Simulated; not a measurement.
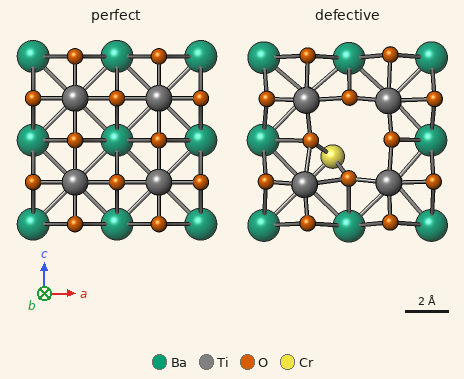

Left: perfect BaTiO$_{3}$. Right: the same region with one point defect, after relaxing the atoms in a supercell of 40 sites. The picture is a ball-and-stick view of the atoms within 6.0 Å of one point, in a slice 5.0 Å thick across the line of sight, seen along the b axis.

Theory: DFT, PBEsol, PAW, plane waves. Set-up: plane-wave cutoff 420 eV; k-point mesh 1 × 1 × 1; mesh shifted by (0.25, 0.25, 0.25); collinear spin. Fermi-Dirac smearing of 0.01 eV. A uniform background neutralises the charged cell. The axes drawn are those of the host's conventional cell.

### Which defect is it?

A barium atom is replaced by chromium.

The charge state of the cell is +1.

### How does the lattice respond?

In the host the Ba atom has 12 O at 2.81 Å; the Cr atom ends with 5 O at 1.84 to 2.06 Å. Of the host's atoms, an oxygen atom moves furthest from its site, by 0.46 Å. The Cr atom itself moves 1.10 Å from where it was put. The cell's net moment is 3.00 μB.

Limits of the set-up: the periodic images lie only 7.9 Å apart, so the values are limited by the cell's size; the cell is charged, on a uniform background, and energies carry no finite-size correction.

A run of the PBEsol relaxation behind this (40 atoms in its input) took 2 min on 7 threads of Arm Neoverse V2. Command: `dft run in.yaml --threads 7 --pin off --max-ram 13300MiB --runs-dir r --events-out ev --progress --plain`. The machine was shared, and the program was a development build.
